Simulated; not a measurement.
**Molecular dynamics of AlCl2F (part 1 of 4)**

AlCl2F, computed with RKS PBE-D4/def2-SVP.

It belongs to a series of runs on one base structure; here: dynamics from the start. Figures and captions count atoms from 1; the log counts them from 0 in places.

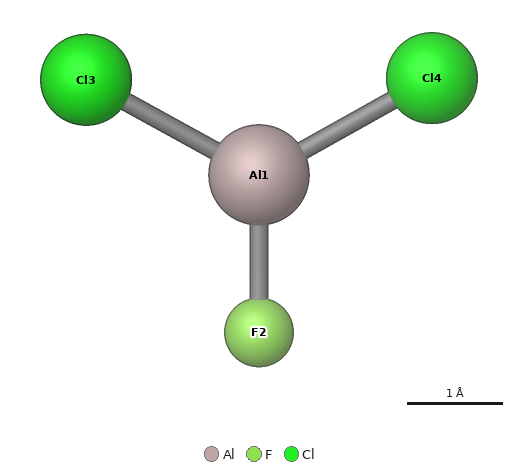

*The starting structure (ball-and-stick view, seen on its broad side; atoms are numbered from 1 in the order of the input). Sticks mark near contacts.*

Input:
```yaml
crystal:
  periodic: [false, false, false]
  atoms:
    - { symbol: Al, position_ang: [0.0, 0.0, -0.043695] }
    - { symbol: F, position_ang: [0.0, 0.0, 1.621639] }
    - { symbol: Cl, position_ang: [1.822466, 0.0, -1.058972] }
    - { symbol: Cl, position_ang: [-1.822466, 0.0, -1.058972] }
basis:
  gaussian: { orbitals: def2-SVP }
hamiltonian:
  xc: pbe
  dispersion: d4
md:
  timestep: 2.0
  n_steps: 250
  ensemble: nve
  temperature: 300.0
  initial_velocities: maxwell_boltzmann
  seed: 506367
```

Run as:
```bash
dft run input.yaml --threads 1 --pin off --max-ram 2048MiB --backend cpu --events-out ev --progress --plain --runs-dir out
```

Log:
```
Engine: dft, aarch64-unknown-linux-gnu
Functional definition: PBE
  parameter kappa = 0.804
  parameter beta = 0.06672455060314922
  exchange = pbe_x(kappa = kappa, mu = beta*pi^2/3)
  correlation = pbe_c(beta = beta)
731 factors; their error is unknown
mean field evaluation 1: about -34333.4973 eV, gradient 3.9e1 eV
mean field evaluation 2: about -34318.0383 eV, gradient 1.1e2 eV
mean field evaluation 4: about -34336.1121 eV, gradient 4.5e0 eV
mean field evaluation 8: about -34336.1125 eV, gradient 3.4e-2 eV
mean field -34336.11247943 eV, -1261.8288597661 hartree, gradient 1.2e-5 eV, S^2 0.000000; 0 other end points of the search recorded, 0 dependent functions left out
the calculation of the forces begins
reference -34336.11251293 eV, -1261.8288609972 hartree; 28, 28 occupied and 40, 40 virtual orbitals, 731 factors
md step     0: t =     0.00 fs  T =   300.0 K  F+E_penalty+E_count = -34336.21832387 eV  E_kin = 0.077556 eV  conserved = -34336.14076787 eV  (25 SCF iters)
these checks for a lower state are left out or cut short: starts, cluster_reference, orbital_swaps, neighbouring_geometries, increment
731 factors; their error is unknown
mean field evaluation 16: about -34336.1601 eV, gradient 6.6e-1 eV
mean field -34336.11116947 eV, -1261.8288116260 hartree, gradient 2.6e-5 eV, S^2 0.000000; 0 other end points of the search recorded, 0 dependent functions left out
the calculation of the forces begins
reference -34336.11120297 eV, -1261.8288128569 hartree; 28, 28 occupied and 40, 40 virtual orbitals, 731 factors
md step     1: t =     2.00 fs  T =   293.8 K  F+E_penalty+E_count = -34336.21670213 eV  E_kin = 0.075949 eV  conserved = -34336.14075291 eV  (24 SCF iters)
[... from here on the SCF iterations and repeated set-up lines of each step are left out, up to the last step ...]
md step     2: t =     4.00 fs  T =   276.0 K  F+E_penalty+E_count = -34336.21208328 eV  E_kin = 0.071363 eV  conserved = -34336.14072076 eV  (24 SCF iters)
md step     3: t =     6.00 fs  T =   248.7 K  F+E_penalty+E_count = -34336.20495937 eV  E_kin = 0.064283 eV  conserved = -34336.14067592 eV  (23 SCF iters)
md step     4: t =     8.00 fs  T =   214.3 K  F+E_penalty+E_count = -34336.19602787 eV  E_kin = 0.055404 eV  conserved = -34336.14062363 eV  (23 SCF iters)
md step     5: t =    10.00 fs  T =   176.2 K  F+E_penalty+E_count = -34336.18610957 eV  E_kin = 0.045540 eV  conserved = -34336.14056914 eV  (23 SCF iters)
md step     6: t =    12.00 fs  T =   137.5 K  F+E_penalty+E_count = -34336.17606484 eV  E_kin = 0.035548 eV  conserved = -34336.14051717 eV  (24 SCF iters)
md step     7: t =    14.00 fs  T =   101.5 K  F+E_penalty+E_count = -34336.16671750 eV  E_kin = 0.026246 eV  conserved = -34336.14047168 eV  (25 SCF iters)
md step     8: t =    16.00 fs  T =    71.0 K  F+E_penalty+E_count = -34336.15879110 eV  E_kin = 0.018356 eV  conserved = -34336.14043553 eV  (25 SCF iters)
md step     9: t =    18.00 fs  T =    48.2 K  F+E_penalty+E_count = -34336.15286144 eV  E_kin = 0.012451 eV  conserved = -34336.14041071 eV  (25 SCF iters)
md step    10: t =    20.00 fs  T =    34.5 K  F+E_penalty+E_count = -34336.14932443 eV  E_kin = 0.008926 eV  conserved = -34336.14039828 eV  (25 SCF iters)
md step    11: t =    22.00 fs  T =    30.9 K  F+E_penalty+E_count = -34336.14837828 eV  E_kin = 0.007980 eV  conserved = -34336.14039862 eV  (25 SCF iters)
md step    12: t =    24.00 fs  T =    37.2 K  F+E_penalty+E_count = -34336.15001722 eV  E_kin = 0.009606 eV  conserved = -34336.14041156 eV  (25 SCF iters)
md step    13: t =    26.00 fs  T =    52.6 K  F+E_penalty+E_count = -34336.15403439 eV  E_kin = 0.013598 eV  conserved = -34336.14043647 eV  (25 SCF iters)
md step    14: t =    28.00 fs  T =    75.7 K  F+E_penalty+E_count = -34336.16003311 eV  E_kin = 0.019561 eV  conserved = -34336.14047216 eV  (25 SCF iters)
md step    15: t =    30.00 fs  T =   104.2 K  F+E_penalty+E_count = -34336.16744705 eV  E_kin = 0.026930 eV  conserved = -34336.14051674 eV  (25 SCF iters)
md step    16: t =    32.00 fs  T =   135.4 K  F+E_penalty+E_count = -34336.17557230 eV  E_kin = 0.035005 eV  conserved = -34336.14056736 eV  (25 SCF iters)
md step    17: t =    34.00 fs  T =   166.3 K  F+E_penalty+E_count = -34336.18361417 eV  E_kin = 0.042994 eV  conserved = -34336.14062011 eV  (25 SCF iters)
md step    18: t =    36.00 fs  T =   193.7 K  F+E_penalty+E_count = -34336.19075117 eV  E_kin = 0.050081 eV  conserved = -34336.14067006 eV  (24 SCF iters)
md step    19: t =    38.00 fs  T =   214.7 K  F+E_penalty+E_count = -34336.19621438 eV  E_kin = 0.055503 eV  conserved = -34336.14071152 eV  (24 SCF iters)
md step    20: t =    40.00 fs  T =   226.8 K  F+E_penalty+E_count = -34336.19937660 eV  E_kin = 0.058638 eV  conserved = -34336.14073899 eV  (25 SCF iters)
md step    21: t =    42.00 fs  T =   228.6 K  F+E_penalty+E_count = -34336.19983837 eV  E_kin = 0.059091 eV  conserved = -34336.14074786 eV  (24 SCF iters)
md step    22: t =    44.00 fs  T =   219.6 K  F+E_penalty+E_count = -34336.19749678 eV  E_kin = 0.056761 eV  conserved = -34336.14073566 eV  (24 SCF iters)
md step    23: t =    46.00 fs  T =   200.7 K  F+E_penalty+E_count = -34336.19258122 eV  E_kin = 0.051878 eV  conserved = -34336.14070279 eV  (24 SCF iters)
md step    24: t =    48.00 fs  T =   174.0 K  F+E_penalty+E_count = -34336.18564553 eV  E_kin = 0.044993 eV  conserved = -34336.14065250 eV  (24 SCF iters)
md step    25: t =    50.00 fs  T =   142.8 K  F+E_penalty+E_count = -34336.17751440 eV  E_kin = 0.036924 eV  conserved = -34336.14059047 eV  (24 SCF iters)
md step    26: t =    52.00 fs  T =   110.9 K  F+E_penalty+E_count = -34336.16919060 eV  E_kin = 0.028666 eV  conserved = -34336.14052440 eV  (25 SCF iters)
md step    27: t =    54.00 fs  T =    82.3 K  F+E_penalty+E_count = -34336.16173477 eV  E_kin = 0.021272 eV  conserved = -34336.14046229 eV  (25 SCF iters)
md step    28: t =    56.00 fs  T =    60.8 K  F+E_penalty+E_count = -34336.15613729 eV  E_kin = 0.015725 eV  conserved = -34336.14041202 eV  (25 SCF iters)
md step    29: t =    58.00 fs  T =    49.6 K  F+E_penalty+E_count = -34336.15319617 eV  E_kin = 0.012816 eV  conserved = -34336.14038010 eV  (25 SCF iters)
md step    30: t =    60.00 fs  T =    50.5 K  F+E_penalty+E_count = -34336.15341621 eV  E_kin = 0.013045 eV  conserved = -34336.14037104 eV  (25 SCF iters)
md step    31: t =    62.00 fs  T =    64.0 K  F+E_penalty+E_count = -34336.15693877 eV  E_kin = 0.016552 eV  conserved = -34336.14038691 eV  (25 SCF iters)
md step    32: t =    64.00 fs  T =    89.3 K  F+E_penalty+E_count = -34336.16351007 eV  E_kin = 0.023083 eV  conserved = -34336.14042690 eV  (25 SCF iters)
md step    33: t =    66.00 fs  T =   123.8 K  F+E_penalty+E_count = -34336.17249437 eV  E_kin = 0.032007 eV  conserved = -34336.14048702 eV  (24 SCF iters)
md step    34: t =    68.00 fs  T =   163.9 K  F+E_penalty+E_count = -34336.18293656 eV  E_kin = 0.042377 eV  conserved = -34336.14056004 eV  (23 SCF iters)
md step    35: t =    70.00 fs  T =   205.2 K  F+E_penalty+E_count = -34336.19367349 eV  E_kin = 0.053037 eV  conserved = -34336.14063669 eV  (24 SCF iters)
md step    36: t =    72.00 fs  T =   242.8 K  F+E_penalty+E_count = -34336.20348164 eV  E_kin = 0.062775 eV  conserved = -34336.14070632 eV  (24 SCF iters)
md step    37: t =    74.00 fs  T =   272.6 K  F+E_penalty+E_count = -34336.21124165 eV  E_kin = 0.070482 eV  conserved = -34336.14075973 eV  (24 SCF iters)
md step    38: t =    76.00 fs  T =   291.3 K  F+E_penalty+E_count = -34336.21608684 eV  E_kin = 0.075297 eV  conserved = -34336.14079003 eV  (24 SCF iters)
md step    39: t =    78.00 fs  T =   296.8 K  F+E_penalty+E_count = -34336.21751075 eV  E_kin = 0.076716 eV  conserved = -34336.14079444 eV  (23 SCF iters)
md step    40: t =    80.00 fs  T =   288.7 K  F+E_penalty+E_count = -34336.21541305 eV  E_kin = 0.074639 eV  conserved = -34336.14077437 eV  (24 SCF iters)
md step    41: t =    82.00 fs  T =   268.2 K  F+E_penalty+E_count = -34336.21008171 eV  E_kin = 0.069347 eV  conserved = -34336.14073440 eV  (25 SCF iters)
md step    42: t =    84.00 fs  T =   237.7 K  F+E_penalty+E_count = -34336.20212351 eV  E_kin = 0.061442 eV  conserved = -34336.14068103 eV  (24 SCF iters)
md step    43: t =    86.00 fs  T =   200.1 K  F+E_penalty+E_count = -34336.19236293 eV  E_kin = 0.051742 eV  conserved = -34336.14062133 eV  (25 SCF iters)
md step    44: t =    88.00 fs  T =   159.3 K  F+E_penalty+E_count = -34336.18173158 eV  E_kin = 0.041170 eV  conserved = -34336.14056172 eV  (24 SCF iters)
md step    45: t =    90.00 fs  T =   118.6 K  F+E_penalty+E_count = -34336.17116647 eV  E_kin = 0.030659 eV  conserved = -34336.14050714 eV  (24 SCF iters)
md step    46: t =    92.00 fs  T =    81.5 K  F+E_penalty+E_count = -34336.16152929 eV  E_kin = 0.021068 eV  conserved = -34336.14046113 eV  (25 SCF iters)
md step    47: t =    94.00 fs  T =    50.8 K  F+E_penalty+E_count = -34336.15354999 eV  E_kin = 0.013124 eV  conserved = -34336.14042558 eV  (24 SCF iters)
md step    48: t =    96.00 fs  T =    28.6 K  F+E_penalty+E_count = -34336.14779426 eV  E_kin = 0.007393 eV  conserved = -34336.14040141 eV  (25 SCF iters)
md step    49: t =    98.00 fs  T =    16.5 K  F+E_penalty+E_count = -34336.14464750 eV  E_kin = 0.004258 eV  conserved = -34336.14038900 eV  (21 SCF iters)
md step    50: t =   100.00 fs  T =    15.2 K  F+E_penalty+E_count = -34336.14430779 eV  E_kin = 0.003919 eV  conserved = -34336.14038865 eV  (20 SCF iters)
md step    51: t =   102.00 fs  T =    24.7 K  F+E_penalty+E_count = -34336.14678032 eV  E_kin = 0.006379 eV  conserved = -34336.14040084 eV  (21 SCF iters)
md step    52: t =   104.00 fs  T =    44.3 K  F+E_penalty+E_count = -34336.15186969 eV  E_kin = 0.011444 eV  conserved = -34336.14042615 eV  (25 SCF iters)
md step    53: t =   106.00 fs  T =    72.4 K  F+E_penalty+E_count = -34336.15917237 eV  E_kin = 0.018708 eV  conserved = -34336.14046463 eV  (25 SCF iters)
md step    54: t =   108.00 fs  T =   106.6 K  F+E_penalty+E_count = -34336.16807765 eV  E_kin = 0.027563 eV  conserved = -34336.14051514 eV  (25 SCF iters)
md step    55: t =   110.00 fs  T =   144.0 K  F+E_penalty+E_count = -34336.17778881 eV  E_kin = 0.037214 eV  conserved = -34336.14057450 eV  (25 SCF iters)
md step    56: t =   112.00 fs  T =   180.8 K  F+E_penalty+E_count = -34336.18737553 eV  E_kin = 0.046738 eV  conserved = -34336.14063740 eV  (24 SCF iters)
md step    57: t =   114.00 fs  T =   213.4 K  F+E_penalty+E_count = -34336.19586043 eV  E_kin = 0.055164 eV  conserved = -34336.14069670 eV  (24 SCF iters)
md step    58: t =   116.00 fs  T =   238.2 K  F+E_penalty+E_count = -34336.20233330 eV  E_kin = 0.061589 eV  conserved = -34336.14074448 eV  (24 SCF iters)
md step    59: t =   118.00 fs  T =   252.6 K  F+E_penalty+E_count = -34336.20607474 eV  E_kin = 0.065301 eV  conserved = -34336.14077373 eV  (24 SCF iters)
md step    60: t =   120.00 fs  T =   254.9 K  F+E_penalty+E_count = -34336.20666474 eV  E_kin = 0.065885 eV  conserved = -34336.14077973 eV  (24 SCF iters)
md step    61: t =   122.00 fs  T =   244.8 K  F+E_penalty+E_count = -34336.20405223 eV  E_kin = 0.063291 eV  conserved = -34336.14076135 eV  (23 SCF iters)
md step    62: t =   124.00 fs  T =   223.8 K  F+E_penalty+E_count = -34336.19856921 eV  E_kin = 0.057848 eV  conserved = -34336.14072130 eV  (25 SCF iters)
md step    63: t =   126.00 fs  T =   194.3 K  F+E_penalty+E_count = -34336.19088630 eV  E_kin = 0.050221 eV  conserved = -34336.14066524 eV  (24 SCF iters)
md step    64: t =   128.00 fs  T =   159.8 K  F+E_penalty+E_count = -34336.18192155 eV  E_kin = 0.041321 eV  conserved = -34336.14060048 eV  (25 SCF iters)
md step    65: t =   130.00 fs  T =   124.5 K  F+E_penalty+E_count = -34336.17272388 eV  E_kin = 0.032190 eV  conserved = -34336.14053436 eV  (25 SCF iters)
md step    66: t =   132.00 fs  T =    92.4 K  F+E_penalty+E_count = -34336.16435560 eV  E_kin = 0.023882 eV  conserved = -34336.14047350 eV  (25 SCF iters)
md step    67: t =   134.00 fs  T =    67.2 K  F+E_penalty+E_count = -34336.15779016 eV  E_kin = 0.017367 eV  conserved = -34336.14042313 eV  (25 SCF iters)
md step    68: t =   136.00 fs  T =    52.0 K  F+E_penalty+E_count = -34336.15382993 eV  E_kin = 0.013442 eV  conserved = -34336.14038775 eV  (25 SCF iters)
md step    69: t =   138.00 fs  T =    49.0 K  F+E_penalty+E_count = -34336.15303554 eV  E_kin = 0.012664 eV  conserved = -34336.14037179 eV  (25 SCF iters)
md step    70: t =   140.00 fs  T =    59.1 K  F+E_penalty+E_count = -34336.15565626 eV  E_kin = 0.015277 eV  conserved = -34336.14037959 eV  (25 SCF iters)
md step    71: t =   142.00 fs  T =    81.8 K  F+E_penalty+E_count = -34336.16156305 eV  E_kin = 0.021149 eV  conserved = -34336.14041401 eV  (25 SCF iters)
md step    72: t =   144.00 fs  T =   115.0 K  F+E_penalty+E_count = -34336.17020543 eV  E_kin = 0.029731 eV  conserved = -34336.14047414 eV  (25 SCF iters)
md step    73: t =   146.00 fs  T =   155.0 K  F+E_penalty+E_count = -34336.18062659 eV  E_kin = 0.040073 eV  conserved = -34336.14055346 eV  (25 SCF iters)
md step    74: t =   148.00 fs  T =   197.0 K  F+E_penalty+E_count = -34336.19156427 eV  E_kin = 0.050924 eV  conserved = -34336.14064041 eV  (25 SCF iters)
md step    75: t =   150.00 fs  T =   235.6 K  F+E_penalty+E_count = -34336.20163273 eV  E_kin = 0.060912 eV  conserved = -34336.14072027 eV  (25 SCF iters)
md step    76: t =   152.00 fs  T =   266.0 K  F+E_penalty+E_count = -34336.20954953 eV  E_kin = 0.068770 eV  conserved = -34336.14078002 eV  (24 SCF iters)
md step    77: t =   154.00 fs  T =   284.4 K  F+E_penalty+E_count = -34336.21434317 eV  E_kin = 0.073532 eV  conserved = -34336.14081087 eV  (24 SCF iters)
md step    78: t =   156.00 fs  T =   288.9 K  F+E_penalty+E_count = -34336.21549116 eV  E_kin = 0.074681 eV  conserved = -34336.14081053 eV  (25 SCF iters)
md step    79: t =   158.00 fs  T =   279.2 K  F+E_penalty+E_count = -34336.21295948 eV  E_kin = 0.072177 eV  conserved = -34336.14078270 eV  (25 SCF iters)
md step    80: t =   160.00 fs  T =   256.9 K  F+E_penalty+E_count = -34336.20715058 eV  E_kin = 0.066416 eV  conserved = -34336.14073477 eV  (24 SCF iters)
md step    81: t =   162.00 fs  T =   224.8 K  F+E_penalty+E_count = -34336.19878998 eV  E_kin = 0.058114 eV  conserved = -34336.14067557 eV  (24 SCF iters)
md step    82: t =   164.00 fs  T =   186.4 K  F+E_penalty+E_count = -34336.18878861 eV  E_kin = 0.048175 eV  conserved = -34336.14061338 eV  (25 SCF iters)
md step    83: t =   166.00 fs  T =   145.3 K  F+E_penalty+E_count = -34336.17811308 eV  E_kin = 0.037559 eV  conserved = -34336.14055454 eV  (25 SCF iters)
md step    84: t =   168.00 fs  T =   105.1 K  F+E_penalty+E_count = -34336.16768507 eV  E_kin = 0.027182 eV  conserved = -34336.14050287 eV  (24 SCF iters)
md step    85: t =   170.00 fs  T =    69.1 K  F+E_penalty+E_count = -34336.15831824 eV  E_kin = 0.017858 eV  conserved = -34336.14046021 eV  (25 SCF iters)
md step    86: t =   172.00 fs  T =    39.7 K  F+E_penalty+E_count = -34336.15068860 eV  E_kin = 0.010262 eV  conserved = -34336.14042677 eV  (25 SCF iters)
md step    87: t =   174.00 fs  T =    19.1 K  F+E_penalty+E_count = -34336.14532832 eV  E_kin = 0.004926 eV  conserved = -34336.14040240 eV  (25 SCF iters)
md step    88: t =   176.00 fs  T =     8.7 K  F+E_penalty+E_count = -34336.14262623 eV  E_kin = 0.002239 eV  conserved = -34336.14038746 eV  (21 SCF iters)
md step    89: t =   178.00 fs  T =     9.4 K  F+E_penalty+E_count = -34336.14282045 eV  E_kin = 0.002437 eV  conserved = -34336.14038343 eV  (21 SCF iters)
md step    90: t =   180.00 fs  T =    21.6 K  F+E_penalty+E_count = -34336.14597352 eV  E_kin = 0.005581 eV  conserved = -34336.14039292 eV  (18 SCF iters)
md step    91: t =   182.00 fs  T =    44.5 K  F+E_penalty+E_count = -34336.15193201 eV  E_kin = 0.011513 eV  conserved = -34336.14041863 eV  (25 SCF iters)
md step    92: t =   184.00 fs  T =    76.7 K  F+E_penalty+E_count = -34336.16028510 eV  E_kin = 0.019823 eV  conserved = -34336.14046192 eV  (25 SCF iters)
md step    93: t =   186.00 fs  T =   115.4 K  F+E_penalty+E_count = -34336.17034605 eV  E_kin = 0.029825 eV  conserved = -34336.14052126 eV  (25 SCF iters)
md step    94: t =   188.00 fs  T =   157.0 K  F+E_penalty+E_count = -34336.18118003 eV  E_kin = 0.040589 eV  conserved = -34336.14059136 eV  (24 SCF iters)
md step    95: t =   190.00 fs  T =   197.4 K  F+E_penalty+E_count = -34336.19169047 eV  E_kin = 0.051027 eV  conserved = -34336.14066369 eV  (24 SCF iters)
md step    96: t =   192.00 fs  T =   232.2 K  F+E_penalty+E_count = -34336.20075605 eV  E_kin = 0.060028 eV  conserved = -34336.14072799 eV  (24 SCF iters)
md step    97: t =   194.00 fs  T =   257.7 K  F+E_penalty+E_count = -34336.20739257 eV  E_kin = 0.066618 eV  conserved = -34336.14077467 eV  (24 SCF iters)
md step    98: t =   196.00 fs  T =   271.2 K  F+E_penalty+E_count = -34336.21090273 eV  E_kin = 0.070106 eV  conserved = -34336.14079700 eV  (24 SCF iters)
md step    99: t =   198.00 fs  T =   271.5 K  F+E_penalty+E_count = -34336.21097863 eV  E_kin = 0.070186 eV  conserved = -34336.14079264 eV  (24 SCF iters)
md step   100: t =   200.00 fs  T =   259.1 K  F+E_penalty+E_count = -34336.20773395 eV  E_kin = 0.066970 eV  conserved = -34336.14076393 eV  (24 SCF iters)
md step   101: t =   202.00 fs  T =   235.7 K  F+E_penalty+E_count = -34336.20166250 eV  E_kin = 0.060945 eV  conserved = -34336.14071715 eV  (24 SCF iters)
md step   102: t =   204.00 fs  T =   204.5 K  F+E_penalty+E_count = -34336.19353822 eV  E_kin = 0.052878 eV  conserved = -34336.14066022 eV  (23 SCF iters)
md step   103: t =   206.00 fs  T =   169.0 K  F+E_penalty+E_count = -34336.18428982 eV  E_kin = 0.043689 eV  conserved = -34336.14060044 eV  (25 SCF iters)
md step   104: t =   208.00 fs  T =   132.8 K  F+E_penalty+E_count = -34336.17488605 eV  E_kin = 0.034343 eV  conserved = -34336.14054261 eV  (25 SCF iters)
md step   105: t =   210.00 fs  T =    99.7 K  F+E_penalty+E_count = -34336.16625947 eV  E_kin = 0.025770 eV  conserved = -34336.14048908 eV  (25 SCF iters)
md step   106: t =   212.00 fs  T =    72.8 K  F+E_penalty+E_count = -34336.15927053 eV  E_kin = 0.018830 eV  conserved = -34336.14044101 eV  (25 SCF iters)
md step   107: t =   214.00 fs  T =    55.3 K  F+E_penalty+E_count = -34336.15468773 eV  E_kin = 0.014287 eV  conserved = -34336.14040122 eV  (25 SCF iters)
md step   108: t =   216.00 fs  T =    49.4 K  F+E_penalty+E_count = -34336.15314110 eV  E_kin = 0.012765 eV  conserved = -34336.14037616 eV  (25 SCF iters)
md step   109: t =   218.00 fs  T =    56.7 K  F+E_penalty+E_count = -34336.15502061 eV  E_kin = 0.014646 eV  conserved = -34336.14037507 eV  (25 SCF iters)
md step   110: t =   220.00 fs  T =    77.1 K  F+E_penalty+E_count = -34336.16033366 eV  E_kin = 0.019928 eV  conserved = -34336.14040583 eV  (25 SCF iters)
md step   111: t =   222.00 fs  T =   108.8 K  F+E_penalty+E_count = -34336.16858558 eV  E_kin = 0.028116 eV  conserved = -34336.14046952 eV  (25 SCF iters)
md step   112: t =   224.00 fs  T =   147.8 K  F+E_penalty+E_count = -34336.17876459 eV  E_kin = 0.038207 eV  conserved = -34336.14055728 eV  (25 SCF iters)
md step   113: t =   226.00 fs  T =   188.9 K  F+E_penalty+E_count = -34336.18947778 eV  E_kin = 0.048825 eV  conserved = -34336.14065241 eV  (25 SCF iters)
md step   114: t =   228.00 fs  T =   226.2 K  F+E_penalty+E_count = -34336.19921097 eV  E_kin = 0.058476 eV  conserved = -34336.14073544 eV  (24 SCF iters)
md step   115: t =   230.00 fs  T =   254.7 K  F+E_penalty+E_count = -34336.20662848 eV  E_kin = 0.065837 eV  conserved = -34336.14079148 eV  (25 SCF iters)
md step   116: t =   232.00 fs  T =   270.8 K  F+E_penalty+E_count = -34336.21081044 eV  E_kin = 0.069997 eV  conserved = -34336.14081345 eV  (25 SCF iters)
md step   117: t =   234.00 fs  T =   273.0 K  F+E_penalty+E_count = -34336.21136751 eV  E_kin = 0.070565 eV  conserved = -34336.14080265 eV  (25 SCF iters)
md step   118: t =   236.00 fs  T =   261.7 K  F+E_penalty+E_count = -34336.20842462 eV  E_kin = 0.067658 eV  conserved = -34336.14076663 eV  (25 SCF iters)
md step   119: t =   238.00 fs  T =   239.0 K  F+E_penalty+E_count = -34336.20250904 eV  E_kin = 0.061794 eV  conserved = -34336.14071531 eV  (25 SCF iters)
md step   120: t =   240.00 fs  T =   207.9 K  F+E_penalty+E_count = -34336.19439677 eV  E_kin = 0.053739 eV  conserved = -34336.14065817 eV  (25 SCF iters)
md step   121: t =   242.00 fs  T =   171.6 K  F+E_penalty+E_count = -34336.18496351 eV  E_kin = 0.044361 eV  conserved = -34336.14060246 eV  (24 SCF iters)
md step   122: t =   244.00 fs  T =   133.5 K  F+E_penalty+E_count = -34336.17507119 eV  E_kin = 0.034519 eV  conserved = -34336.14055224 eV  (25 SCF iters)
```

Cost: the PBE-D4/def2-SVP dynamics run behind this (4 atoms in its input) took 5 min of wall time on one thread of Arm Neoverse V2, with a peak memory of 0.11 GiB. The host was shared, and the program was a development build.
